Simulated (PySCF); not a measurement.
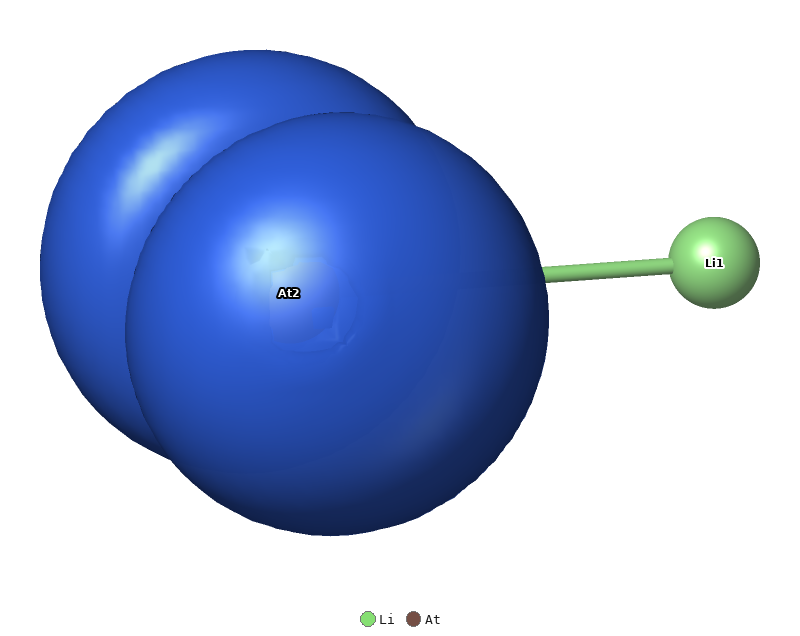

The picture shows: LiAt (charge +1, doublet). Isosurface of the spin density at +0.015 e/Å³ (blue), seen from one side.

Core potentials replace the inner electrons of At.

Level of theory: PBE0/cc-pVDZ(-PP), non-relativistic Hamiltonian with scalar-relativistic core potentials where named, at a bond length of 2.840 Å in PySCF.

> Which atoms carry the spin?

The unpaired spin (1 electron) lies mostly on At2 (about 1.0), in electrons by Hirshfeld's partition.
